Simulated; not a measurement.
# MgMeCl (CH3ClMg): geometry optimisation

The task: find the minimum of MgMeCl (CH3ClMg) nearest to the start.

Computed with an electronic-structure code. Level: RKS r2SCAN-D4/def2-TZVP.

## (1) Starting geometry

6 atoms, charge 0, spin multiplicity 1.

Atoms are counted from 1 here; the program's logs count them from 0.

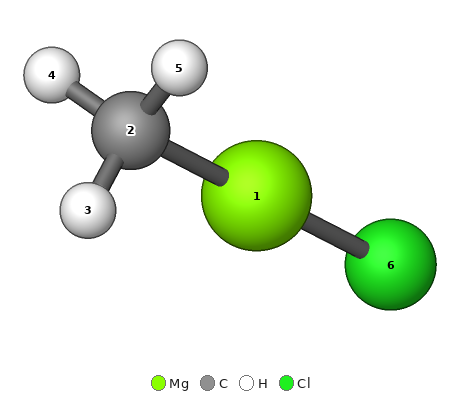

Start geometry, drawn with colours as in the key; atoms are numbered from 1 in the order of the file.

As a file:

```
Mg   -0.00533    0.00075   -1.22483
C     0.00310    0.00154    0.86447
H    -0.44838    0.93031    1.27256
H     1.03622   -0.07092    1.26503
H    -0.57310   -0.85601    1.27149
Cl   -0.01251   -0.00568   -3.44873
```

## (2) Relaxation

Contents of input.yaml:

```yaml
crystal:
  periodic: [false, false, false]
  atoms:
    - { symbol: Mg, position_ang: [-0.005327, 0.000752, -1.224825] }
    - { symbol: C, position_ang: [0.003097, 0.001539, 0.864467] }
    - { symbol: H, position_ang: [-0.448382, 0.930314, 1.272556] }
    - { symbol: H, position_ang: [1.036222, -0.070921, 1.265033] }
    - { symbol: H, position_ang: [-0.573098, -0.85601, 1.271486] }
    - { symbol: Cl, position_ang: [-0.012513, -0.005675, -3.448728] }
basis:
  gaussian: { orbitals: def2-TZVP }
hamiltonian:
  xc: r2scan
  dispersion: d4
output:
  forces: true
relax:
  f_tol: 0.003
  max_steps: 120
```

The run is started by

```bash
dft run input.yaml --threads 1 --pin off --max-ram 2560MiB --backend cpu --events-out ev --progress --plain --runs-dir out
```

Log, shortened:

```text
Warning: RAYON_NUM_THREADS=1 ignored (pool sized by the plan → 1); use --threads N
[...]
Functional definition: r2SCAN
[...]
856 factors; their error is unknown
[...]
mean field -19053.54601076 eV, -700.2049009381 hartree, gradient 1.3e-5 eV, S^2 0.000000; 0 other end points of the search recorded, 0 dependent functions left out
[...]
reference -19053.54602339 eV, -700.2049014024 hartree; 19, 19 occupied and 99, 99 virtual orbitals, 856 factors
relax step   1: F+E_penalty+E_count = -19053.56398444 eV  Δ(F+E_penalty+E_count) = +0.000e0 eV  max|allowed force component| = 5.015e-1 eV/Å  Δτ_max = 0.0000 Å  (27 SCF iters, accepted)
[...]
relax step   4: F+E_penalty+E_count = -19053.58461363 eV  Δ(F+E_penalty+E_count) = -4.359e-6 eV  max|allowed force component| = 3.406e-3 eV/Å  Δτ_max = 0.0006 Å  (33 SCF iters, accepted)
[...]
relax step   5: F+E_penalty+E_count = -19053.58461467 eV  Δ(F+E_penalty+E_count) = -1.034e-6 eV  max|allowed force component| = 9.533e-5 eV/Å  Δτ_max = 0.0009 Å  (33 SCF iters, accepted)
856 factors; their error is unknown
[...]
mean field -19053.56651805 eV, -700.2056545672 hartree, gradient 1.2e-5 eV, S^2 0.000000; 1 other end points of the search recorded, 0 dependent functions left out
[...]
reference -19053.56653066 eV, -700.2056550305 hartree; 19, 19 occupied and 99, 99 virtual orbitals, 856 factors
Total energy: -19053.58462727 eV, -700.2063200688 hartree
Atom 0 at    -0.004674    -0.001176    -1.216239 Å, force     0.000025    -0.000079     0.000032 eV/Å
Atom 1 at     0.003225     0.000995     0.852421 Å, force     0.000019    -0.000060    -0.000009 eV/Å
Atom 2 at    -0.440730     0.914614     1.259110 Å, force    -0.000032     0.000072    -0.000095 eV/Å
Atom 3 at     1.018424    -0.069415     1.254430 Å, force     0.000045     0.000016     0.000018 eV/Å
Atom 4 at    -0.563333    -0.841070     1.261247 Å, force    -0.000034    -0.000022     0.000039 eV/Å
Atom 5 at    -0.012913    -0.003949    -3.410981 Å, force    -0.000023     0.000073     0.000015 eV/Å
Dipole moment:     0.001632     0.000677     0.443984 e Å
```

Wall time 29 s (1 thread of Arm Neoverse V2, shared host); peak memory 0.2 GiB.

Energy and force along the way:

```
step  energy from step 1 (eV)  largest force component (eV/Å)
   1                   0.0000                          0.5015
   2                  -0.0190                          0.1310
   3                  -0.0206                          0.0105
   4                  -0.0206                          0.0034
   5                  -0.0206                          0.0001
```

Bonds that changed most:

```
   bond  before (Å)  after (Å)  change (Å)
Mg1–Cl6       2.224      2.195      -0.029
 Mg1–C2       2.089      2.069      -0.021
  C2–H5       1.110      1.094      -0.016
  C2–H4       1.110      1.094      -0.016
  C2–H3       1.110      1.094      -0.016
```

## (3) Summary of results

| quantity | value |
| --- | --- |
| energy gained | 0.0206 eV |
| root mean square move | 0.022 Å |
| dipole moment | 2.13 D |

In words: Bond lengths: Mg1–C2 2.069 Å, Mg1–Cl6 2.195 Å, C2–H3 1.094 Å, C2–H4 1.094 Å, C2–H5 1.094 Å. Angles: C2–Mg1–Cl6 180.0°, Mg1–C2–H3 111.8°, Mg1–C2–H4 111.8°, Mg1–C2–H5 111.8°, H3–C2–H4 107.1°, H3–C2–H5 107.1°, H4–C2–H5 107.1°. No frequencies were computed here.
